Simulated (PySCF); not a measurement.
```xyz
6
charge 0, multiplicity 1
B     0.9345    0.0818    0.0466
P    -0.8580   -0.0576   -0.4133
H     1.4429    1.1736    0.1180
H     1.6090   -0.9170    0.0948
H    -1.5266    0.9768    0.2878
H    -1.3472   -1.2044    0.2609
```

Describe the molecule in this file.

The molecule is BH₄P. Its SMILES string is `BP`. It has no ring. Among its groups: B–H bond. This geometry has Cs symmetry. Coordination: 1 B trigonal planar; 1 P trigonal pyramidal.

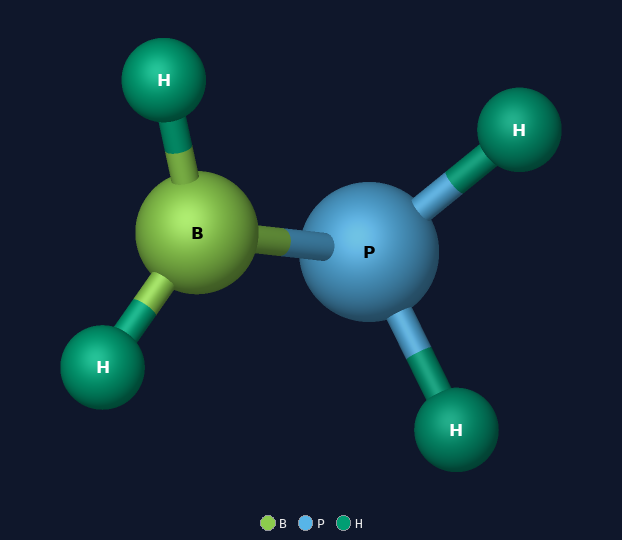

Simulated data, not a measurement (program: PySCF).

Cost: the LDA/pcSseg-2 NMR shielding run behind this (6 atoms in its input) took 3.6 s (wall time) on one thread of Arm Neoverse V2, with a peak memory of 0.49 GiB. The host was shared with other jobs, which can slow a run.
